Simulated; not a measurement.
# Dielectric response of LiCl (001) films, part 2 of 4

How well do thin rocksalt LiCl (001) films screen a perpendicular field?

Plane-wave DFT, LDA, built-in PAW (set soft_1); PAW set soft_1.

So far. Step 2 (Relaxing the film, 6 atoms, units 3): The gap is 5.67 eV, with the valence edge 7.14 eV and the conduction edge 1.47 eV under the upper vacuum level.

### Step 3. Single point on the relaxed film, 6 atoms, units 3

The film was relaxed beforehand; a single point on the relaxed positions gives its levels and potential.

File input.yaml:

```yaml
crystal:
  lattice:
    - [3.63452886, 0.0, 0.0]
    - [0.0, 3.63452886, 0.0]
    - [0.0, 0.0, 23.14]
  atoms:
    - { symbol: Li, position: [0.5, 0.5, 0.3987404044] }
    - { symbol: Cl, position: [0.0, 0.0, 0.393207925] }
    - { symbol: Li, position: [0.0, 0.0, 0.4999999992] }
    - { symbol: Cl, position: [0.5, 0.5, 0.500000001] }
    - { symbol: Li, position: [0.5, 0.5, 0.6012595943] }
    - { symbol: Cl, position: [0.0, 0.0, 0.606792076] }
kpoints:
  mp_grid: { grid: [8, 8, 1] }
hamiltonian:
  xc: lda
  pseudopotentials: { kind: paw, paw: { folder: soft_1 }, xc_functional: pbe }
scf:
  occupations: { method: fixed }
  convergence: { dr2_threshold: 1.0e-09 }
efield:
  axis: 3
  dipole_correction: true
  ramp_position: 0.97
  ramp_width: 0.06
output:
  eigenvalues: true
  write_potential: true
  write_density: true
  volumetric_format: npy
```

On the command line:

```sh
dft run input.yaml --threads 4 --pin off --max-ram 8192MiB --backend cpu --events-out ev --progress --plain --runs-dir out
```

Numbers of over 12 decimals in the logs are rounded to 6 here.

What it wrote:

```text
[...]
Crystal: 6 atoms, lattice volume = 305.675 Å³
Basis set: ecut = 420 eV, 5933 PW (Γ)
Bands: 21, of which v1, the nominal top of the filled ones, is band 15 counted from 1 (14 counted from 0)
Symmetry: 8 space group operations
k-points: 15 of 64
[...]
SCF iter   1: F=—  HF=-3748.462395 eV  |F-HF|=—  |Δ(HF+E_count)|=         —  Δρ=1.37e-2  dr2=1.61e0  ethr=3.10e-3  p=0.000 e·Å  D=8.61e-14 V/Å  ΔV_dip=-0.00 eV  dr2_dipole=3.14e-9  V_vac-E_F(+/−)=10.22/10.22 eV  ⟨swp⟩=6.3  Hψ=1526  notcnv=0  defer=50
[...]
SCF iter   9: F=-3747.894973 eV  HF=-3747.894973 eV  |F-HF|=3.15e-10  |Δ(HF+E_count)|=   4.72e-9  Δρ=2.31e-7  dr2=4.35e-10  ethr=3.33e-12  p=0.000 e·Å  D=1.03e-7 V/Å  ΔV_dip=-0.00 eV  dr2_dipole=1.82e-13  V_vac-E_F(+/−)=7.14/7.14 eV  ⟨swp⟩=22.1  Hψ=2398  notcnv=0
SCF 1 converged in 9 iterations: F = -3747.894973 eV  dr2 = 4.35e-10
[...]
SCF converged after 9 iterations
Free energy (F): -3747.894973 eV
[...]
Internal energy: -3747.894973 eV  (E = F + TS)
E sigma→0 (E₀):  -3747.894973 eV
Fermi energy:    -4.289131 eV
Dipole field:    D = -0.000000 V/Å  (p = -0.000001 e·Å, saw-weighted, corrected)
Work function:   Φ+ = 7.1381 eV   Φ− = 7.1381 eV
[...]
--- Band table (eV; the first three rows and the last of 15) ---
  k-point 0: bands = [... 11 lower, -4.6826, -4.6327, -4.3198, -4.3198, 1.3799, 1.6795, 2.8679, 3.3585, ... 2 higher]
  k-point 1: bands = [... 11 lower, -4.6353, -4.5851, -4.4809, -4.3067, 1.6507, 1.8003, 3.0508, 3.5032, ... 2 higher]
  k-point 2: bands = [... 11 lower, -4.7454, -4.5522, -4.5161, -4.2891, 2.0635, 2.2449, 3.1682, 3.5998, ... 2 higher]
  k-point 14: bands = [... 11 lower, -5.5523, -5.5523, -4.9173, -4.8844, 3.3324, 3.5995, 4.2133, 4.2308, ... 2 higher]
```

Run time: 2.3 s. Hardware: 4 threads of AMD EPYC 7R13 (Zen 3), shared host; peak memory 0.59 GiB; 8.6 s of CPU time.

Numbers from this step:

- dipole along the normal: -6.10e-7 e·Å

Running mean over 2.57 Å of the planar mean; the ramp of the sawtooth is left out. Table of electron's electrostatic potential energy less the highest filled level by z:

| z (Å) | electron's electrostatic potential energy less the highest filled level (eV) |
| --- | --- |
| 4 | 7.14 |
| 5 | 7.14 |
| 6 | 7.12 |
| 7 | 6.77 |
| 8 | 3.15 |
| 9 | 0.754 |
| 10 | 0.140 |
| 11 | 0.327 |
| 12 | 0.429 |
| 13 | 0.0350 |
| 14 | 0.693 |
| 15 | 2.50 |
| 16 | 6.56 |
| 17 | 7.11 |
| 18 | 7.14 |
| 19 | 7.14 |
| 20 | 7.14 |

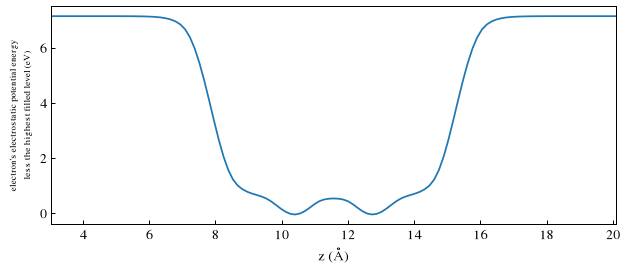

Electron's electrostatic potential energy less the highest filled level against z.

The gap is 5.67 eV, with the valence edge 7.14 eV and the conduction edge 1.47 eV under the upper vacuum level.

### Step 4. Atoms held, 6 atoms, units 3, field 0.1 V/Å

A sawtooth potential applies the field, turning back in the middle of the vacuum. With the dipole correction the typed value is the field outside the slab. The induced dipole is small, so the SCF threshold is tight.

Changes to input.yaml since step 3:

```diff
@@ -19,3 +19,3 @@
   occupations: { method: fixed }
-  convergence: { dr2_threshold: 1.0e-09 }
+  convergence: { dr2_threshold: 1.0e-10 }
 efield:
@@ -23,6 +23,6 @@
   dipole_correction: true
-  ramp_position: 0.97
-  ramp_width: 0.06
+  ramp_position: 0.9461
+  ramp_width: 0.1078
+  amplitude: 0.1
 output:
-  eigenvalues: true
   write_potential: true
```

What it wrote:

```text
[...]
Crystal: 6 atoms, lattice volume = 305.675 Å³
Basis set: ecut = 420 eV, 5933 PW (Γ)
Bands: 21, of which v1, the nominal top of the filled ones, is band 15 counted from 1 (14 counted from 0)
Symmetry: 8 space group operations
k-points: 15 of 64
[...]
SCF iter   1: F=—  HF=-3748.464840 eV  |F-HF|=—  |Δ(HF+E_count)|=         —  Δρ=1.37e-2  dr2=1.61e0  ethr=3.10e-3  p=0.056 e·Å  D=3.32e-2 V/Å  ΔV_dip=-0.77 eV  dr2_dipole=6.40e-4  V_vac-E_F(+/−)=10.81/9.57 eV  ⟨swp⟩=6.3  Hψ=1535  notcnv=0  defer=49
[...]
SCF iter  11: F=-3747.896912 eV  HF=-3747.896912 eV  |F-HF|=1.77e-11  |Δ(HF+E_count)|=  1.20e-10  Δρ=4.88e-8  dr2=3.31e-12  ethr=1.00e-12  p=0.039 e·Å  D=2.30e-2 V/Å  ΔV_dip=-0.53 eV  dr2_dipole=1.23e-13  V_vac-E_F(+/−)=7.82/6.35 eV  ⟨swp⟩=15.3  Hψ=2082  notcnv=0
SCF 1 converged in 11 iterations: F = -3747.896912 eV  dr2 = 3.31e-12
[...]
SCF converged after 11 iterations
[...]
Free energy (F): -3747.896912 eV
[...]
Internal energy: -3747.896912 eV  (E = F + TS)
E sigma→0 (E₀):  -3747.896912 eV
Fermi energy:    -4.265409 eV
Dipole field:    D = 0.022961 V/Å  (p = 0.038787 e·Å, saw-weighted, corrected)
Work function:   not extracted (applied field tilts the vacuum); planar V_es + V_field profile in the machine report
[...]
--- Band table (eV; the first three rows and the last of 15) ---
  k-point 0: bands = [... 11 lower, -4.6917, -4.6278, -4.3087, -4.3087, 1.2996, 1.7416, 2.6237, 3.4636, ... 2 higher]
  k-point 1: bands = [... 11 lower, -4.6457, -4.5803, -4.4734, -4.2942, 1.5315, 1.9031, 2.8029, 3.5249, ... 2 higher]
  k-point 2: bands = [... 11 lower, -4.7484, -4.5432, -4.5328, -4.2706, 1.9593, 2.3348, 3.1580, 3.3218, ... 2 higher]
  k-point 14: bands = [... 11 lower, -5.5473, -5.5473, -4.9836, -4.8191, 3.2972, 3.6323, 4.2119, 4.2269, ... 2 higher]
```

It took 2.4 s on 4 threads; peak memory 0.54 GiB; 9 s of CPU time.

This step gave:

| Quantity | Value |
| --- | --- |
| gap on the k-mesh | 5.565 eV |
| dipole along the normal | 0.03879 e·Å |

The dipole is 0.0388 e·Å, and the gap on the mesh 5.565 eV.

### Step 5. Single point, 6 atoms, units 3, field -0.1 V/Å

Changes to input.yaml since step 4:

```diff
@@ -25,3 +25,3 @@
   ramp_width: 0.1078
-  amplitude: 0.1
+  amplitude: -0.1
 output:
```

What it wrote:

```text
[...]
Crystal: 6 atoms, lattice volume = 305.675 Å³
Basis set: ecut = 420 eV, 5933 PW (Γ)
Bands: 21, of which v1, the nominal top of the filled ones, is band 15 counted from 1 (14 counted from 0)
Symmetry: 8 space group operations
k-points: 15 of 64
[...]
k-point 0: bands = [... 11 lower, -4.6917, -4.6278, -4.3087, -4.3087, 1.2996, 1.7416, 2.6237, 3.4637, ... 2 higher]
  k-point 1: bands = [... 11 lower, -4.6457, -4.5803, -4.4734, -4.2942, 1.5315, 1.9031, 2.8029, 3.5249, ... 2 higher]
  k-point 2: bands = [... 11 lower, -4.7484, -4.5432, -4.5328, -4.2706, 1.9593, 2.3348, 3.1580, 3.3218, ... 2 higher]
  k-point 14: bands = [... 11 lower, -5.5473, -5.5473, -4.9836, -4.8191, 3.2972, 3.6323, 4.2119, 4.2269, ... 2 higher]
[key lines of the parts left out:]
SCF converged after 11 iterations
Free energy (F): -3747.896913 eV
Fermi energy:    -4.265409 eV
Dipole field:    D = -0.022961 V/Å  (p = -0.038788 e·Å, saw-weighted, corrected)
```

The job ended after 2.4 s (4 threads; peak memory 0.53 GiB).

The dipole is -0.0388 e·Å, and the gap on the mesh 5.565 eV.

### Step 6. Response with the atoms held, 6 atoms, units 3

This step: plane-wave DFT, LDA, built-in PAW (set soft_1); response to a field along the normal, atoms held; PAW set soft_1.

The two fields give this film's response with the atoms held: the electronic part.

Numbers from this step:

* equivalent conductor thickness p/(ε₀AE): 5.313 Å
* distance between the outer atoms: 4.942 Å
* thickness: 7.71 Å

Local field over the applied field, running mean. From the potentials at -0.1 and 0.1 V/Å; running mean over 2.57 Å, taken twice. Local field over applied field against z:

| z (Å) | local field over applied field |
| --- | --- |
| 5 | 0.994 |
| 6 | 0.952 |
| 7 | 0.813 |
| 8 | 0.590 |
| 9 | 0.399 |
| 10 | 0.323 |
| 11 | 0.321 |
| 12 | 0.322 |
| 13 | 0.320 |
| 14 | 0.381 |
| 15 | 0.558 |
| 16 | 0.785 |
| 17 | 0.939 |
| 18 | 0.991 |

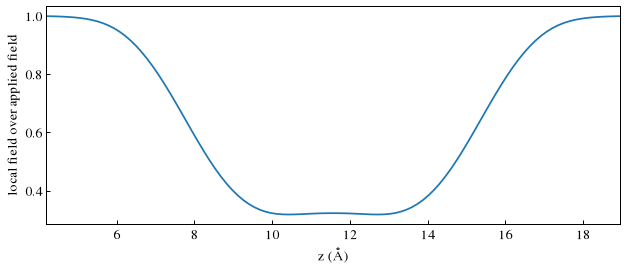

Local field over applied field, plotted against z.

The induced electron density oscillates, so the rows of the table below give means over windows of 2 Å about each position, cut where the curve ends. Its maxima inside the range that stand out by 2 % of the span (Å: e/Å³ per V/Å): 8.1: 0.00337, 10.8: 0.00148, 13.3: 0.00176. Its minima: 9.8: -0.00176, 12.3: -0.00148, 15.0: -0.00337.

Electrons, planar mean, per unit field. The induced electron density by z; means over each step:

| z (Å) | induced electron density (e/Å³ per V/Å) |
| --- | --- |
| 6 | 1.7e-4 |
| 8 | 0.00206 |
| 10 | -3.5e-4 |
| 12 | -2.5e-4 |
| 14 | -2.9e-4 |
| 16 | -0.00133 |
| 18 | -2.4e-5 |

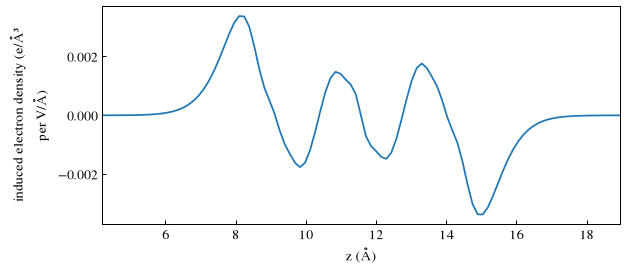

Induced electron density against z.

By hand: between -0.1 and 0.1 V/Å the dipole changes by 0.07758 e·Å, a slope of 0.3879 e·Å²/V. A perfect conductor of thickness t has p = ε₀AEt, so t = 180.95 × 0.3879 / 13.210 = 5.31 Å (e/ε₀ = 180.95 V·Å, A in Å²).

The induced dipole is that of a conductor 5.31 Å thick.

### Step 7. Field on, atoms free, 6 atoms, field 0.05 V/Å

This step: plane-wave DFT, LDA, built-in PAW (set soft_1); PAW set soft_1.

Now the atoms may follow the field. A weak field makes forces of meV/Å to tens of meV/Å, so the force tolerance is set well below the usual one.

Changes to input.yaml since step 5:

```diff
@@ -23,5 +23,8 @@
   dipole_correction: true
-  ramp_position: 0.9461
-  ramp_width: 0.1078
-  amplitude: -0.1
+  ramp_position: 0.97
+  ramp_width: 0.06
+  amplitude: 0.05
+relax:
+  f_tol: 0.0006
+  max_steps: 70
 output:
```

What it wrote:

```text
[...]
Crystal: 6 atoms, lattice volume = 305.675 Å³
Basis set: ecut = 420 eV, 5933 PW (Γ)
Bands: 21, of which v1, the nominal top of the filled ones, is band 15 counted from 1 (14 counted from 0)
Symmetry: 8 space group operations
k-points: 15 of 64
[...]
SCF iter   1: F=—  HF=-3748.463029 eV  |F-HF|=—  |Δ(HF+E_count)|=         —  Δρ=1.37e-2  dr2=1.61e0  ethr=3.10e-3  p=0.028 e·Å  D=1.66e-2 V/Å  ΔV_dip=-0.38 eV  dr2_dipole=1.61e-4  V_vac-E_F(+/−)=10.54/9.87 eV  ⟨swp⟩=6.3  Hψ=1532  notcnv=0  defer=49
[...]
SCF iter  11: F=-3747.895458 eV  HF=-3747.895458 eV  |F-HF|=1.82e-12  |Δ(HF+E_count)|=  5.91e-11  Δρ=4.45e-8  dr2=3.21e-12  ethr=1.00e-12  p=0.019 e·Å  D=1.15e-2 V/Å  ΔV_dip=-0.27 eV  dr2_dipole=5.29e-14  V_vac-E_F(+/−)=7.51/6.72 eV  ⟨swp⟩=6.0  Hψ=1712  notcnv=0
SCF 1 converged in 11 iterations: F = -3747.895458 eV  dr2 = 3.21e-12
[...]
relax step   1: F+E_penalty+E_count = -3747.89545801 eV  Δ(F+E_penalty+E_count) = +0.000e0 eV  max|allowed force component| = 1.933e-2 eV/Å  Δτ_max = 0.0000 Å  (11 SCF iters, accepted)
[...]
SCF iter   7: F=-3747.895547 eV  HF=-3747.895547 eV  |F-HF|=4.09e-12  |Δ(HF+E_count)|=  4.93e-10  Δρ=9.57e-8  dr2=3.56e-11  ethr=1.00e-12  p=0.025 e·Å  D=1.50e-2 V/Å  ΔV_dip=-0.35 eV  dr2_dipole=1.69e-12  V_vac-E_F(+/−)=7.48/6.77 eV  ⟨swp⟩=7.8  Hψ=1578  notcnv=0
SCF 2 converged in 7 iterations: F = -3747.895547 eV  dr2 = 3.56e-11
relax step   2: F+E_penalty+E_count = -3747.89554658 eV  Δ(F+E_penalty+E_count) = -8.857e-5 eV  max|allowed force component| = 2.021e-2 eV/Å  Δτ_max = 0.0056 Å  (7 SCF iters, accepted)
SCF iter   1: F=—  HF=-3747.895732 eV  |F-HF|=—  |Δ(HF+E_count)|=         —  Δρ=4.01e-5  dr2=1.50e-5  ethr=1.10e-6  p=0.025 e·Å  D=1.50e-2 V/Å  ΔV_dip=-0.35 eV  dr2_dipole=2.23e-8  V_vac-E_F(+/−)=7.48/6.77 eV  ⟨swp⟩=3.2  Hψ=785  notcnv=0  defer=58
[...]
SCF iter   6: F=-3747.895604 eV  HF=-3747.895604 eV  |F-HF|=1.36e-11  |Δ(HF+E_count)|=   1.43e-9  Δρ=1.56e-7  dr2=6.33e-11  ethr=1.00e-12  p=0.025 e·Å  D=1.48e-2 V/Å  ΔV_dip=-0.34 eV  dr2_dipole=5.52e-13  V_vac-E_F(+/−)=7.48/6.77 eV  ⟨swp⟩=6.4  Hψ=1805  notcnv=0
SCF 3 converged in 6 iterations: F = -3747.895604 eV  dr2 = 6.33e-11
relax step   3: F+E_penalty+E_count = -3747.89560418 eV  Δ(F+E_penalty+E_count) = -5.760e-5 eV  max|allowed force component| = 3.166e-3 eV/Å  Δτ_max = 0.0031 Å  (6 SCF iters, accepted)
[...]
relax step   4: F+E_penalty+E_count = -3747.89560586 eV  Δ(F+E_penalty+E_count) = -1.683e-6 eV  max|allowed force component| = 9.618e-4 eV/Å  Δτ_max = 0.0007 Å  (5 SCF iters, accepted)
SCF iter   1: F=—  HF=-3747.895606 eV  |F-HF|=—  |Δ(HF+E_count)|=         —  Δρ=4.85e-6  dr2=1.83e-7  ethr=5.41e-9  p=0.025 e·Å  D=1.50e-2 V/Å  ΔV_dip=-0.35 eV  dr2_dipole=1.55e-8  V_vac-E_F(+/−)=7.48/6.77 eV  ⟨swp⟩=2.1  Hψ=700  notcnv=0  defer=32
[...]
SCF iter   5: F=-3747.895606 eV  HF=-3747.895606 eV  |F-HF|=9.09e-12  |Δ(HF+E_count)|=  4.14e-11  Δρ=6.74e-8  dr2=1.28e-11  ethr=1.00e-12  p=0.025 e·Å  D=1.50e-2 V/Å  ΔV_dip=-0.35 eV  dr2_dipole=1.54e-12  V_vac-E_F(+/−)=7.48/6.77 eV  ⟨swp⟩=7.0  Hψ=1537  notcnv=0
SCF 5 converged in 5 iterations: F = -3747.895606 eV  dr2 = 1.28e-11
relax step   5: F+E_penalty+E_count = -3747.89560611 eV  Δ(F+E_penalty+E_count) = -2.505e-7 eV  max|allowed force component| = 3.411e-4 eV/Å  Δτ_max = 0.0003 Å  (5 SCF iters, accepted)
NSCF: frozen V_eff on 15 k-points
[...]
SCF converged after 5 iterations
[...]
Free energy (F): -3747.895606 eV
[...]
Internal energy: -3747.895606 eV  (E = F + TS)
E sigma→0 (E₀):  -3747.895606 eV
Fermi energy:    -4.288772 eV
Dipole field:    D = 0.014985 V/Å  (p = 0.025314 e·Å, saw-weighted, corrected)
Work function:   not extracted (applied field tilts the vacuum); planar V_es + V_field profile in the machine report
[...]
--- Forces (eV/Å), atoms counted from 1 ---
  atom   1  Li    -0.00000000     0.00000000    -0.00014151
  atom   2  Cl     0.00000000     0.00000000    -0.00012977
  atom   3  Li     0.00000000     0.00000000     0.00011775
  atom   4  Cl     0.00000000     0.00000000     0.00032465
  atom   5  Li     0.00000000     0.00000000    -0.00013874
  atom   6  Cl     0.00000000     0.00000000    -0.00013137
  max |Σ_I F_I| component: 9.90e-5 eV/Å
--- Band table (eV; the first three rows and the last of 15) ---
  k-point 0: bands = [... 11 lower, -4.6830, -4.6328, -4.3197, -4.3197, 1.3704, 1.6857, 2.8057, 3.4034, ... 2 higher]
  k-point 1: bands = [... 11 lower, -4.6357, -4.5852, -4.4809, -4.3065, 1.6330, 1.8149, 2.9876, 3.5233, ... 2 higher]
  k-point 2: bands = [... 11 lower, -4.7457, -4.5521, -4.5168, -4.2888, 2.0503, 2.2555, 3.1669, 3.5155, ... 2 higher]
  k-point 14: bands = [... 11 lower, -5.5524, -5.5524, -4.9212, -4.8807, 3.3292, 3.6021, 4.2126, 4.2302, ... 2 higher]
--- Relaxed structure (5 steps of the walk, 5 accepted, 0 SCFs on fresh bases) ---
  F+E_penalty+E_count = -3747.89560611 eV   max|allowed force component| = 3.411e-4 eV/Å
  atoms:
    - { symbol: Li, position: [0.5, 0.5, 0.398869] }
    - { symbol: Cl, position: [0, 0.0, 0.393045] }
    - { symbol: Li, position: [0, 0.0, 0.500092] }
    - { symbol: Cl, position: [0.5, 0.5, 0.499962] }
    - { symbol: Li, position: [0.5, 0.5, 0.601395] }
    - { symbol: Cl, position: [0, 0.0, 0.606637] }
```

Run time: 5.8 s. Hardware: 4 threads; peak memory 0.53 GiB; 22 s of CPU time.

Hardly anything moved in the relaxation; the energy changed by under 0.2 meV an atom.

This step gave:

- gap on the k-mesh: 5.659 eV
- dipole along the normal: 0.02531 e·Å

The relaxation took 5 steps and lowered the energy by 1.5e-4 eV; the largest force on the free atoms ends at 3.4e-4 eV/Å.

The dipole is 0.0253 e·Å, and the gap on the mesh 5.659 eV.

### Step 8. Relaxing in the field, 6 atoms, field -0.05 V/Å

The opposite sign, again from the field-free geometry; the difference of the two cancels what relaxes without a field.

Changes to input.yaml since step 7:

```diff
@@ -25,3 +25,3 @@
   ramp_width: 0.06
-  amplitude: 0.05
+  amplitude: -0.05
 relax:
```

What it wrote:

```text
[...]
Crystal: 6 atoms, lattice volume = 305.675 Å³
Basis set: ecut = 420 eV, 5933 PW (Γ)
Bands: 21, of which v1, the nominal top of the filled ones, is band 15 counted from 1 (14 counted from 0)
Symmetry: 8 space group operations
k-points: 15 of 64
[...]
--- Relaxed structure (5 steps of the walk, 5 accepted, 0 SCFs on fresh bases) ---
  F+E_penalty+E_count = -3747.89560611 eV   max|allowed force component| = 3.403e-4 eV/Å
  atoms:
    - { symbol: Li, position: [0.5, 0.5, 0.398605] }
    - { symbol: Cl, position: [0, 0.0, 0.393362] }
    - { symbol: Li, position: [0, 0.0, 0.499908] }
    - { symbol: Cl, position: [0.5, 0.5, 0.500038] }
    - { symbol: Li, position: [0.5, 0.5, 0.601131] }
    - { symbol: Cl, position: [0, 0.0, 0.606955] }
[key lines of the parts left out:]
SCF converged after 5 iterations
Free energy (F): -3747.895606 eV
Fermi energy:    -4.288772 eV
Dipole field:    D = -0.014985 V/Å  (p = -0.025314 e·Å, saw-weighted, corrected)
```

Run time: 5.9 s. Hardware: 4 threads; peak memory 0.53 GiB.

Hardly anything moved in the relaxation; the energy changed by under 0.2 meV an atom.

The relaxation took 5 steps and lowered the energy by 1.5e-4 eV; the largest force on the free atoms ends at 3.4e-4 eV/Å.

The dipole is -0.0253 e·Å, and the gap on the mesh 5.659 eV.

### Step 9. Response with the atoms relaxed, 6 atoms, units 3

This step: plane-wave DFT, LDA, built-in PAW (set soft_1); response to a field along the normal, atoms relaxed; PAW set soft_1.

The two relaxed runs give the static response.

Numbers from this step:

- equivalent conductor thickness p/(ε₀AE): 6.935 Å
- distance between the outer atoms: 4.943 Å

Local field over the applied field, running mean. From the potentials at -0.05 and 0.05 V/Å; running mean over 2.57 Å, taken twice. Local field over applied field against z:

| z (Å) | local field over applied field |
| --- | --- |
| 5 | 0.992 |
| 6 | 0.896 |
| 7 | 0.723 |
| 8 | 0.473 |
| 9 | 0.324 |
| 10 | 0.124 |
| 11 | 0.0611 |
| 12 | 0.0408 |
| 13 | 0.114 |
| 14 | 0.294 |
| 15 | 0.439 |
| 16 | 0.696 |
| 17 | 0.870 |
| 18 | 0.988 |

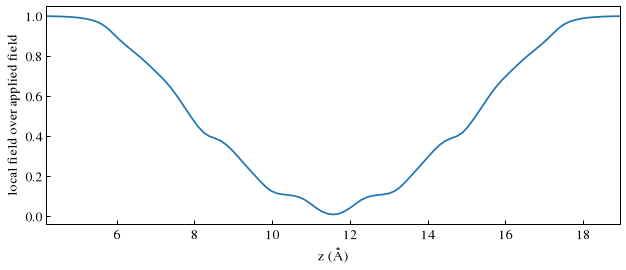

Local field over applied field, plotted against z.

The induced dipole is that of a conductor 6.94 Å thick.

(Part 2 of 4 ends here.)

[Logs are printed without paths, hosts, clocks, repeated set-up lines and the standing remarks that a program may print on its own settings, such as how far it seeks lower states.]

[Hosts, paths, dates, database ids (printed as entryN), source tags and the programs' standing remarks are cut or masked in the printed files.]

[Maps of the electrostatic potential energy from the program leave out the sawtooth potential of an applied field or a dipole correction, so their vacuum need not be flat; planar profiles and work functions include it.]
